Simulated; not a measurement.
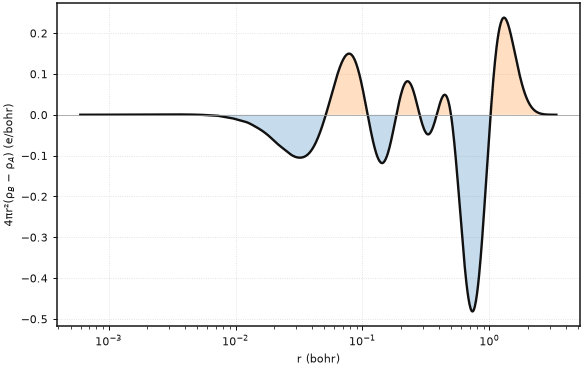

The polonium ion Po¹⁰⁺ was computed in two configurations: [Kr] 4d10 4f14 5s2 5p5 5d7 (5p1/2: 2, 5p3/2: 3, 5d3/2: 4, 5d5/2: 3); [Xe] 4f14 5d6 (5d3/2: 4, 5d5/2: 2). The calculation used the in-house radial solver at this level: Dirac Kohn-Sham, PBE, spin-unpolarised, spherical densities, finite nucleus.

The plot shows the radial density of run B less that of run A; on the logarithmic r axis, areas aren't charges.

Question: Which run is A and which is B? Where does the charge move?

Answer: A is [Xe] 4f14 5d6 (5d3/2: 4, 5d5/2: 2); B is [Kr] 4d10 4f14 5s2 5p5 5d7 (5p1/2: 2, 5p3/2: 3, 5d3/2: 4, 5d5/2: 3). B holds 0.16 electrons more than A where the difference is positive (most at r = 1.3 bohr) and 0.16 electrons fewer where it is negative (most at r = 0.74 bohr), with no net change. The energy of B less that of A is 73.2 eV.

Of two timed runs behind this, the shorter took 0.31 s of wall time and the longer 0.32 s, on one thread (processor not recorded).
